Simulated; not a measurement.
# Calculations on BNH₅Cl

## 1. Relaxation

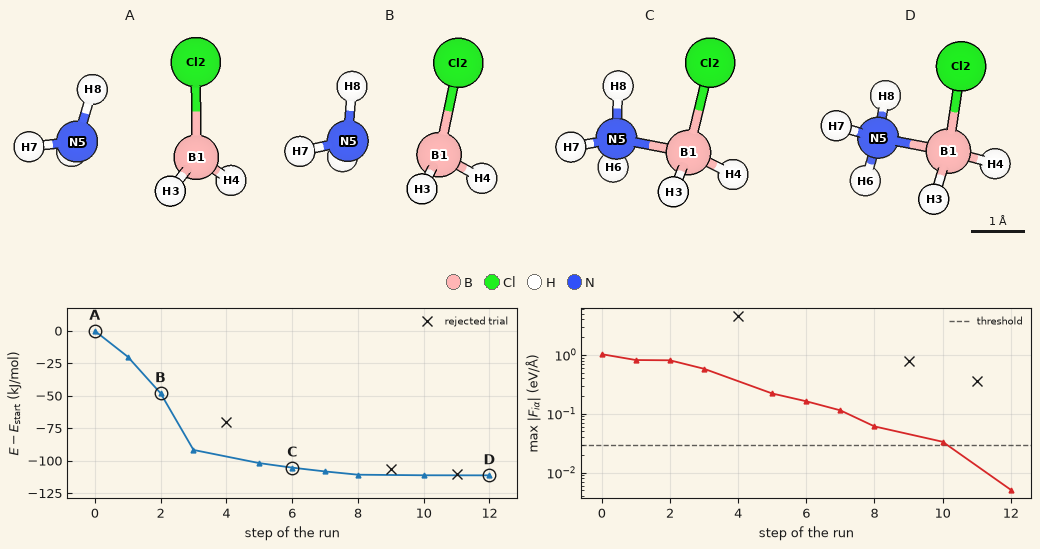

Frames of a relaxation of BNH₅Cl, marked on the history of the run. A ball-and-stick model, seen at a tilt.

The run was meant to prepare an end point of a later path (reaction) calculation, from a guessed geometry; whether the relaxed structure still is that end point isn't judged here.

These are results of an electronic-structure code, RKS PBE-D4/def2-SVP, not measurements.

Input
```yaml
crystal:
  periodic: [false, false, false]
  atoms:
    - { symbol: B, position_ang: [0.028369, 0.425097, 0.048374] }
    - { symbol: Cl, position_ang: [-0.229362, 0.797192, 1.821965] }
    - { symbol: H, position_ang: [1.163585, 0.488566, -0.361522] }
    - { symbol: H, position_ang: [-0.964425, 0.326837, -0.63634] }
    - { symbol: "N", position_ang: [0.108681, -2.204701, 0.765889] }
    - { symbol: H, position_ang: [-0.576537, -2.923164, 0.509531] }
    - { symbol: H, position_ang: [1.006198, -2.666519, 0.945491] }
    - { symbol: H, position_ang: [-0.204609, -1.772108, 1.661111] }
basis:
  gaussian: { orbitals: def2-SVP }
hamiltonian:
  xc: pbe
  dispersion: d4
relax:
  f_tol: 0.03
  max_steps: 50
```

Command:
```bash
dft run input.yaml --threads 1 --pin off --max-ram 2048MiB --backend cpu --events-out ev --progress --plain --runs-dir out
```

Question: Describe the path.

Answer: After 9 accepted moves (12 points after the start) the energy has fallen by 111.2 kJ/mol. Largest force component: 1 eV/Å at the start, 0.0051 eV/Å at the end. The line search rejected the trial steps at points 4, 9, 11 of the run, counted from 0. The largest move after the best rigid fit is that of H6, 0.90 Å. Largest moves by element: H 0.90 Å, B 0.65 Å, N 0.46 Å, Cl 0.45 Å. Some distances before and after: B1–N5 2.727 → 1.636 Å, B1–Cl2 1.830 → 1.864 Å, B1–H3 1.209 → 1.226 Å, N5–H8 1.042 → 1.032 Å. New bonds form, among them: B1–N5 (2.73 → 1.64 Å). Among the angles between lasting bonds that change: H3–B1–H4 125.7° → 115.3°, Cl2–B1–H3 116.8° → 112.8°. The run took 18 s on 1 thread of Intel(R) Xeon(R) 6975P-C (Granite Rapids), with other jobs on the host, peak memory 0.15 GiB. From step 0 to 2: B1 moves most (0.39 Å), energy −48.0 kJ/mol. From step 2 to 6: H6 moves most (0.35 Å), energy −57.3 kJ/mol. From step 6 to 12: H atoms move most (0.43 Å), energy −5.93 kJ/mol.

```csv
step,"E − E(0), kJ/mol","largest force component, eV/Å",note
0,0.00,1.0255,
1,-19.86,0.8163,
2,-48.01,0.8083,
3,-91.64,0.5801,
4,-70.20,4.4881,rejected
5,-101.78,0.2209,
6,-105.27,0.1628,
7,-108.19,0.1143,
8,-110.70,0.0610,
9,-106.52,0.7998,rejected
10,-111.14,0.0335,
11,-109.98,0.3590,rejected
12,-111.20,0.0051,
```

Limits of the set-up: the start holds two separate molecules, 2.6 Å apart at their closest, whose relative position is a soft coordinate.

## 2. Relaxation

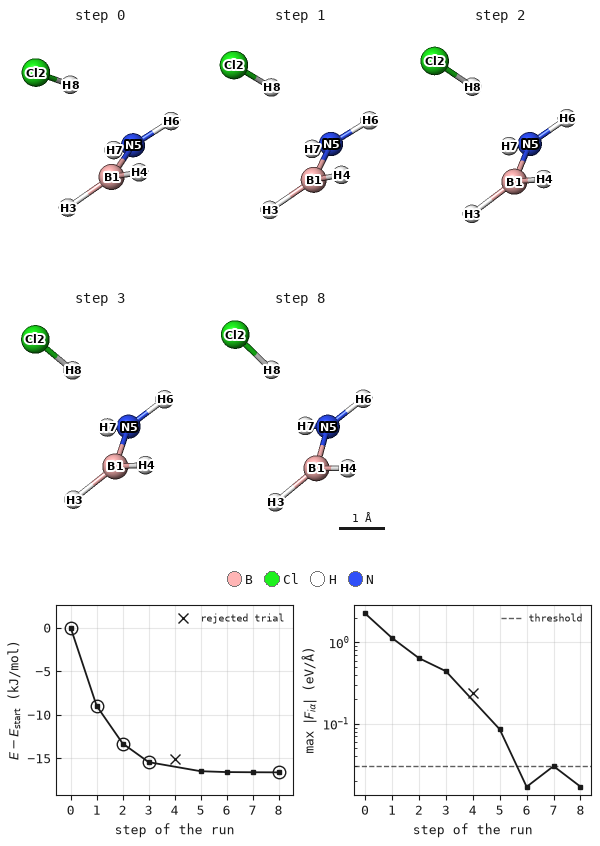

Frames of a relaxation of BNH5Cl, marked on the history of the run. A ball-and-stick model, seen from a free direction.

The run was meant to prepare an end point of a later path (reaction) calculation, from a guessed geometry; whether the relaxed structure still is that end point isn't judged here.

Method: RKS PBE-D4/def2-SVP.

Input
```yaml
crystal:
  periodic: [false, false, false]
  atoms:
    - { symbol: B, position_ang: [0.084169, -0.50103, -0.17671] }
    - { symbol: Cl, position_ang: [-0.30584, 0.465832, 2.708366] }
    - { symbol: H, position_ang: [1.134048, 0.09929, -0.260347] }
    - { symbol: H, position_ang: [-0.998437, -0.01868, -0.431673] }
    - { symbol: "N", position_ang: [0.15056, -1.924828, 0.213811] }
    - { symbol: H, position_ang: [-0.668407, -2.533245, 0.241596] }
    - { symbol: H, position_ang: [1.037159, -2.408326, 0.364904] }
    - { symbol: H, position_ang: [-0.101352, -0.707813, 2.094551] }
basis:
  gaussian: { orbitals: def2-SVP }
hamiltonian:
  xc: pbe
  dispersion: d4
relax:
  f_tol: 0.03
  max_steps: 50
```

Command:
```bash
dft run input.yaml --threads 1 --pin off --max-ram 2048MiB --backend cpu --events-out ev --progress --plain --runs-dir out
```

Q: Describe the path.

A: Over 7 accepted moves (8 points after the start) the energy falls by 16.6 kJ/mol. The largest force component goes from 2.3 to 0.017 eV/Å. The line search rejected the trial step at point 4 of the run, counted from 0. The largest move after the best rigid fit is that of Cl2, 0.60 Å. By element the largest moves are Cl 0.60 Å, H 0.36 Å, B 0.22 Å, N 0.19 Å. Among the contacts that change: B1–N5 1.478 → 1.406 Å, Cl2–H8 1.340 → 1.314 Å. Cost: 9.1 s on 1 thread of Intel(R) Xeon(R) 6975P-C (Granite Rapids) (shared host), peak memory 0.15 GiB. From step 0 to 1: Cl2 moves most (0.19 Å), energy −8.97 kJ/mol. From step 1 to 2: Cl2 moves most (0.13 Å), energy −4.31 kJ/mol. From step 2 to 3: Cl2 moves most (0.14 Å), energy −2.14 kJ/mol. From step 3 to 8: Cl2 moves most (0.14 Å), energy −1.17 kJ/mol.

```tsv
step	E − E(0), kJ/mol	largest force component, eV/Å	note
0	0.00	2.2736	
1	-8.97	1.1363	
2	-13.28	0.6419	
3	-15.42	0.4439	
4	-15.01	0.2374	rejected
5	-16.46	0.0858	
6	-16.56	0.0169	
7	-16.58	0.0303	
8	-16.59	0.0169
```

Limits of the set-up: the start holds two separate molecules, 2.3 Å apart at their closest, whose relative position is a soft coordinate.

## 3. Path

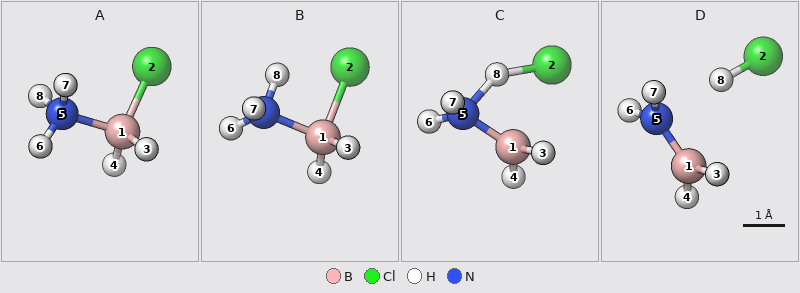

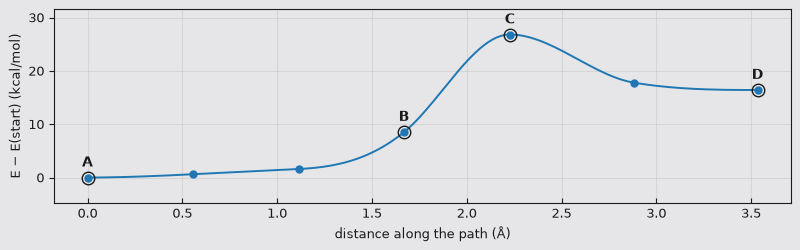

A search for the minimum-energy path of BNH5Cl by the nudged elastic band. Images are numbered from 0 (start) to 6 (end). Frames A to D are images 0, 3, 4, 6. A ball-and-stick model, seen at a tilt.

These are results of RKS PBE-D4/def2-SVP, not measurements. Run with 5 movable images; climbing image; force threshold 0.05 eV/Å; iteration limit 60; starting path through a guess of the saddle point.

What happens along the path, and what is the barrier?

Answer. The highest point, image 4, lies 26.8 kcal/mol above the start and 10.4 kcal/mol above the end; the end is at +16.4 kcal/mol relative to the start. Breaking: B1–Cl2 (1.86 → 2.44 at the top → 3.59 Å), N5–H8 (1.03 → 1.41 at the top → 2.06 Å). Forming: Cl2–H8 (2.87 → 1.49 at the top → 1.31 Å). The band converged in 10 iterations. The largest component of the band force went from 5.7 to 0.022 eV/Å. The climbing image converged on the top of the path. Its vibrational analysis gives one imaginary mode (778i cm⁻¹), as a transition state must have.
